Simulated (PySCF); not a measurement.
# Atomic calculation, with input and output: Sb⁻

- system: Sb⁻, configuration 1s2 2s2 2p6 3s2 3p6 3d10 4s2 4p6 4d10 5s2 5p4, multiplicity 3.
- method: unrestricted B97-3, aug-cc-pwCVTZ-DK3 plus 1 even-tempered diffuse shell per l, spin-free X2C-1e, Gaussian nucleus (PySCF)

### The program's output (extracts)
```
damping factor = 0
level_shift factor = 0
DIIS = <class 'pyscf.scf.diis.CDIIS'>
diis_start_cycle = 1
diis_space = 10
diis_damp = 0
SCF conv_tol = 1e-09
SCF conv_tol_grad = None
number electrons alpha = 27  beta = 25
XC functionals = HYB_GGA_XC_B97_3
    T. W. Keal and D. J. Tozer.,  J. Chem. Phys. 123, 121103 (2005)
cycle= 1 E= -6480.18952725345  delta_E= -0.0122  |g|= 0.0398  |ddm|= 0.435
cycle= 2 E= -6480.18974156537  delta_E= -0.000214  |g|= 0.034  |ddm|= 0.115
cycle= 3 E= -6480.19006539494  delta_E= -0.000324  |g|= 0.00932  |ddm|= 0.0498
cycle= 4 E= -6480.19009085423  delta_E= -2.55e-05  |g|= 0.00128  |ddm|= 0.0193
cycle= 5 E= -6480.19009849325  delta_E= -7.64e-06  |g|= 0.000477  |ddm|= 0.0207
cycle= 6 E= -6480.19009921711  delta_E= -7.24e-07  |g|= 0.000164  |ddm|= 0.00596
cycle= 7 E= -6480.19009927597  delta_E= -5.89e-08  |g|= 1.36e-05  |ddm|= 0.00246
cycle= 8 E= -6480.19009927643  delta_E= -4.67e-10  |g|= 2.58e-06  |ddm|= 0.000164
converged SCF energy = -6480.19009927643  <S^2> = 2.0136667  2S+1 = 3.0090973
```

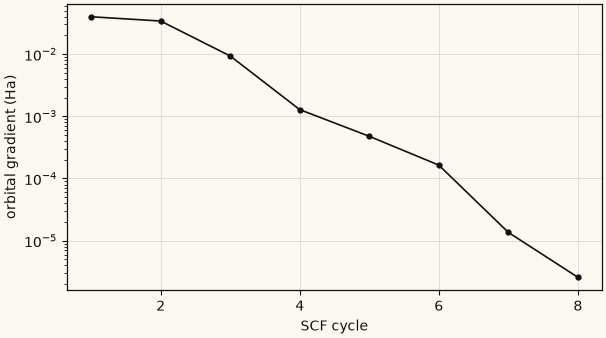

Fig. 1: Convergence: orbital gradient against the SCF cycle. The residual falls at every step. It goes from 0.040 to 2.6×10⁻⁶ in 8 steps.

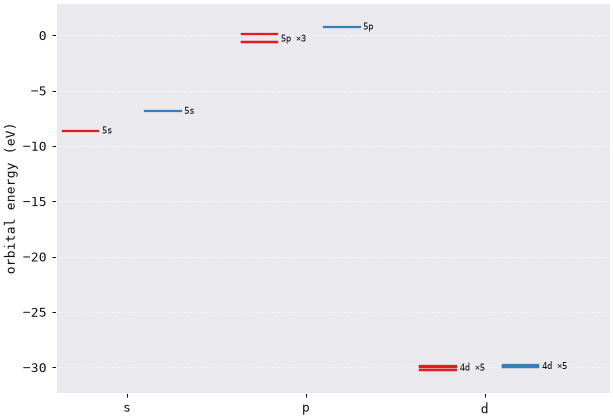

Fig. 2: Orbital energies of the mean field, from the top down to −30.2 eV, by angular momentum, α spin at the left of each column and β at the right; ×n counts the orbitals under one label. The highest filled orbital is 5p β at 0.747 eV, the lowest empty one p β at 2.06 eV. A filled level above zero isn't a property of the atom (see the remarks).

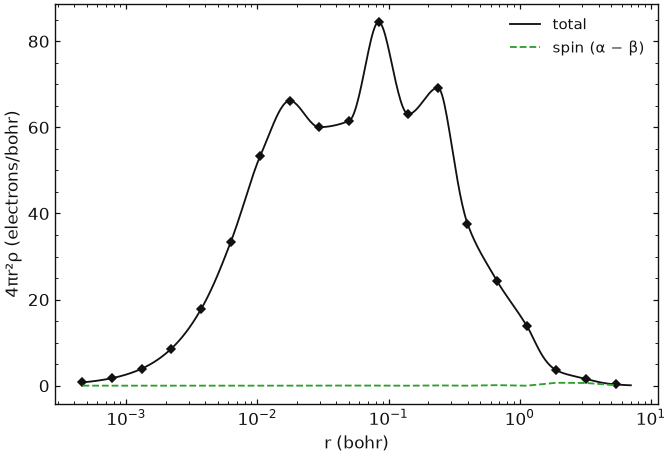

Fig. 3: Spherically averaged radial density 4πr²ρ of the mean field and its spin part; markers are the stored points, which are sparse, and the line is a monotone interpolation between them. The largest stored value is 84.5 electrons/bohr at r = 0.084 bohr. Root-mean-square radii of the shells: 3p 0.354, 4s 0.842, 4p 0.911, 4d 1.12, 5s 2.48, 5p 3.72 bohr. That of 5p is set by the basis, since the level lies above zero.

### Input file
```python
from pyscf import gto, scf, dft, mp, cc
import basis_set_exchange as bse
mol = gto.M(atom="Sb 0 0 0", charge=-1, spin=2, symmetry="D2h",
            basis=gto.basis.parse(bse.get_basis("aug-cc-pwCVTZ-DK3", elements=["Sb"], fmt="nwchem", augment_diffuse=1)),
            nucmod="G")
mf = dft.UKS(mol, xc="HYB_GGA_XC_B97_3").sfx2c1e()
mf.irrep_nelec = {'Ag': (9, 9), 'B1g': (2, 2), 'B2g': (2, 2), 'B3g': (2, 2), 'B1u': (4, 3), 'B2u': (4, 4), 'B3u': (4, 3)}
mf.kernel()
```

The script is an equivalent of what the driver set up; the driver started from orbitals of its own, so the log can be shorter than this script's would be, and it computed the properties (radii, ⟨L²⟩, response) afterwards. It held the occupations shell by shell, which the script's counts by irreducible representation don't always enforce.

### Summary

- outcome: converged; a filled orbital lies above zero
- total energy: −6480.1901 hartree
- ⟨S²⟩: 2.014
- ⟨L²⟩: 2.04
- SCF iterations: 8
- hardware: 1 CPU thread, shared host
- CPU time: 5.4 s (integrals apart)

### Notes

The highest filled orbital (5p, 0.747 eV) lies above zero. That is common for anions, where the functional's self-interaction leaves the outer electrons unbound; only the finite basis holds them, so such levels depend on it. Radii and densities are those of the two-component orbitals, without the picture-change correction, so the innermost s shells come out slightly too small (about 1 % for 1s near Z = 40, more for heavier atoms).
